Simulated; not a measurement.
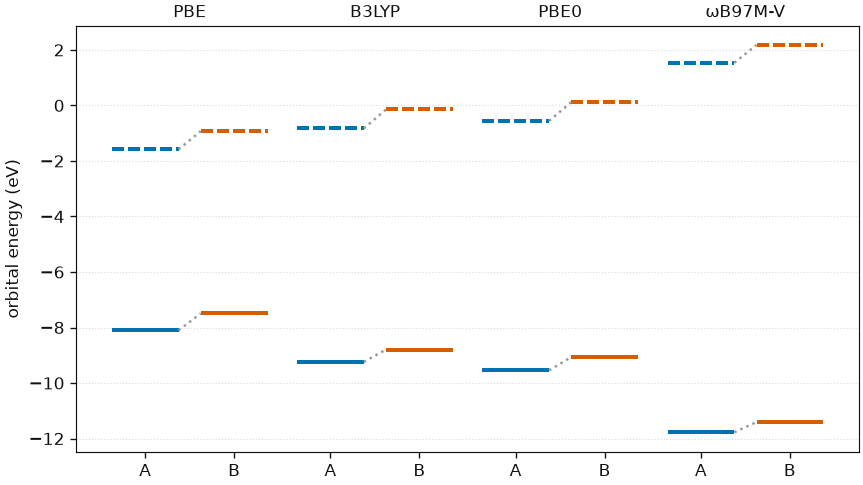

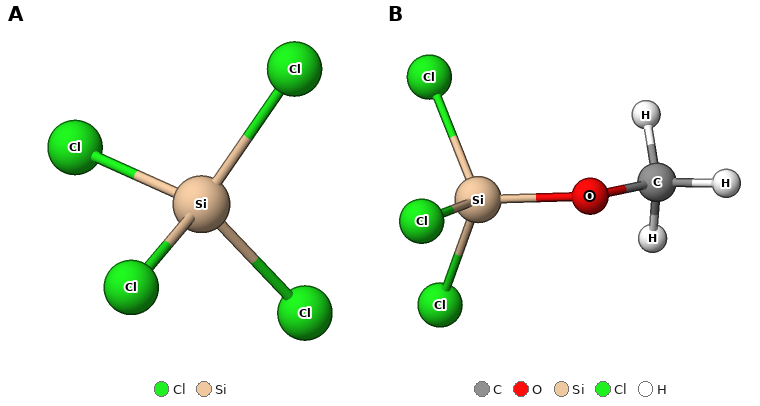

One change: A, SiCl₄ (SMILES Cl[Si](Cl)(Cl)Cl), becomes B, CH₃Cl₃OSi (SMILES CO[Si](Cl)(Cl)Cl). Cl on Si is replaced by CH₃O (bound through O). HOMO (solid) and LUMO (dashed) computed in def2-TZVPP at PBE0-D4/def2-TZVP geometries, both minima by their frequencies, gas phase. Empty levels above zero depend strongly on the basis.

Question: What does the change do to HOMO and LUMO?

Answer: PBE: the HOMO rises by 0.61 eV, the LUMO rises by 0.66 eV, and the separation goes from 6.52 to 6.57 eV. B3LYP: the HOMO rises by 0.44 eV, the LUMO rises by 0.69 eV, and the separation goes from 8.41 to 8.65 eV. PBE0: the HOMO rises by 0.48 eV, the LUMO rises by 0.68 eV, and the separation goes from 8.98 to 9.19 eV. ωB97M-V: the HOMO rises by 0.37 eV, the LUMO rises by 0.64 eV, and the separation goes from 13.31 to 13.58 eV.

Question: Do the functionals agree on the effect?

Answer: They agree on the direction for both levels; the HOMO shift lies between 0.37 and 0.61 eV and the LUMO shift between 0.64 and 0.69 eV, while the separations themselves differ by up to 7.0 eV between functionals.
